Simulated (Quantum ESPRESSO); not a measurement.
**A series of single points on GaF**

System: GaF (2 atoms in the cell).
Method: Kohn-Sham DFT of a periodic cell, PBE, SSSP 1.3 efficiency PBE, no spin polarisation (Quantum ESPRESSO 7.5).

The 7 runs differ only in the geometry, by an even scaling of the cell at fixed fractional positions. The structure was made by swapping elements on the sites of another compound; it need not be a known phase.

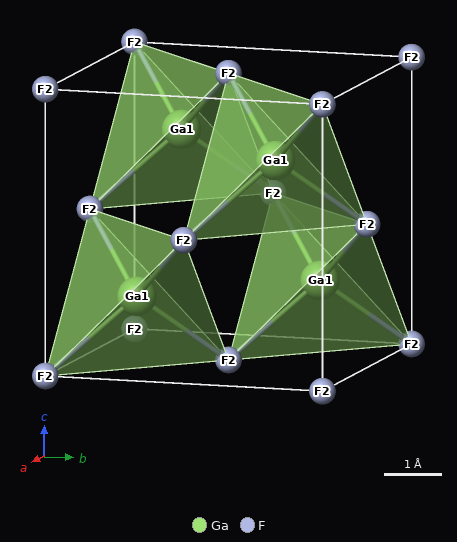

Figure 1. The structure of run 4 (polyhedral view of the cell 4 times as large as that of the calculation, set on its symmetry axes, seen slightly off an axis; polyhedra are completed across the faces of the cell; atoms are numbered from 1 in the order of the input).

**The input of run 4**
```
&CONTROL
  calculation = 'scf'
  prefix = 'pwscf'
  outdir = './tmp'
  pseudo_dir = './pseudo'
  tprnfor = .true.
  tstress = .true.
  disk_io = 'low'
/
&SYSTEM
  ibrav = 0
  nat = 2
  ntyp = 2
  ecutwfc = 70
  ecutrho = 560
  nbnd = 16
  occupations = 'smearing'
  smearing = 'fd'
  degauss = 0.00367493
/
&ELECTRONS
  conv_thr = 4d-10
  electron_maxstep = 120
  mixing_beta = 0.5
/
ATOMIC_SPECIES
Ga    69.7230 Ga.pbe-dn-kjpaw_psl.1.0.0.UPF
F     18.9984 f_pbe_v1.4.uspp.F.UPF
CELL_PARAMETERS angstrom
   0.0000000000    2.5769602800    2.5769602800
   2.5769602800    0.0000000000    2.5769602800
   2.5769602800    2.5769602800    0.0000000000
ATOMIC_POSITIONS crystal
Ga     0.2500000000    0.2500000000    0.2500000000
F      0.0000000000    0.0000000000    0.0000000000
K_POINTS automatic
9 9 9 0 0 0
```

**File pp_density.in of run 4**
```
&INPUTPP
  prefix = 'pwscf'
  outdir = './tmp'
  filplot = 'density.dat'
  plot_num = 0
/
&PLOT
  nfile = 1
  filepp(1) = 'density.dat'
  iflag = 3
  output_format = 6
  fileout = 'density.cube'
/
```

**File pp_potential.in of run 4**
```
&INPUTPP
  prefix = 'pwscf'
  outdir = './tmp'
  filplot = 'potential.dat'
  plot_num = 11
/
&PLOT
  nfile = 1
  filepp(1) = 'potential.dat'
  iflag = 3
  output_format = 6
  fileout = 'potential.cube'
/
```

Command:
```bash
OMP_NUM_THREADS=1 pw.x -in pw.in > pw.out
OMP_NUM_THREADS=1 pp.x -in pp_density.in > pp_density.out
OMP_NUM_THREADS=1 pp.x -in pp_potential.in > pp_potential.out
```

Lattice vectors (Å) and fractional positions of run 4:
```
   0.000000    2.576960    2.576960
   2.576960    0.000000    2.576960
   2.576960    2.576960    0.000000
Ga  0.250000  0.250000  0.250000
F   0.000000  0.000000  0.000000
```

Run 6 has the same physical settings and fractional positions; its lattice vectors (Å) are:
```
   0.000000    2.610872    2.610872
   2.610872    0.000000    2.610872
   2.610872    2.610872    0.000000
```

**Results, with one run withheld**

```csv
run,volume per atom (Å³),"free energy per atom, from the lowest run given (meV)",pressure (GPa),gap on the mesh (eV)
1,16.086,188.82,19.70,0.64
2,16.428,148.54,17.79,0.77
3,16.771,112.17,16.04,0.89
4,17.113,79.39,14.43,1.01
5,17.455,49.94,12.94,1.12
6,17.797,?,?,?
7,18.140,0.00,10.30,1.33
```

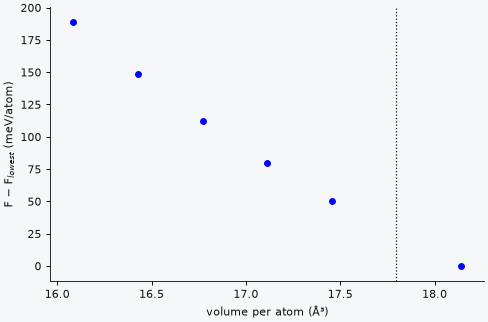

Figure 2. Free energy per atom of the runs given; the dotted line marks run 6.

Fit the runs given and predict run 6.

A cubic polynomial in V^(−2/3) (the Birch–Murnaghan form), fitted to the 6 runs given, misses them by at most 0.04 meV per atom. With x = V^(−2/3) − 0.15139 Å⁻², it reads F = 92.022 + 15929 x + 2.8191e+05 x² − 4.7082e+05 x³ (meV per atom). At run 6 it gives 23.59 meV per atom, and the run itself gives 23.56. The slope of the fit gives a pressure −dF/dV of 11.67 GPa there, and the run prints 11.57 GPa. The two needn't agree exactly: the fit is approximate, and the printed stress is taken on a finite basis. The fit has no minimum inside this range. The gap on the mesh goes, without turning, from 0.64 eV in run 1 to 1.33 eV in run 7; run 6 has 1.23 eV. These are gaps of this functional on this mesh, which can miss the band edges; they aren't the measured gap.

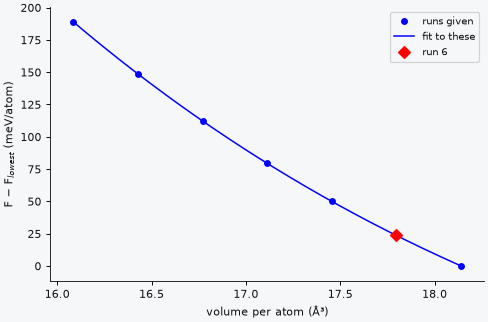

Figure 3. The fit and the withheld run.

**Some lines of the output (run 6)**
```
[...]
     total energy              =    -326.56880731 Ry
     total energy              =    -326.56929702 Ry
     total energy              =    -326.56910183 Ry
     total energy              =    -326.56920063 Ry
     total energy              =    -326.56920310 Ry
     total energy              =    -326.56920351 Ry
     total energy              =    -326.56920358 Ry
     total energy              =    -326.56920360 Ry
     total energy              =    -326.56920359 Ry
     the Fermi energy is     6.1682 ev
!    total energy              =    -326.56920359 Ry
     The total energy is F=E-TS. E is the sum of the following terms:
     Computing stress (Cartesian axis) and pressure
          total   stress  (Ry/bohr**3)                   (kbar)     P=      115.68
```

Time and hardware: 7 timed runs behind this (PBE single point; inputs of 2 atoms) took 39 to 74 s of wall time each (median 44 s), on one thread of Arm Neoverse V2. The hosts were shared with other jobs, which can slow a run.
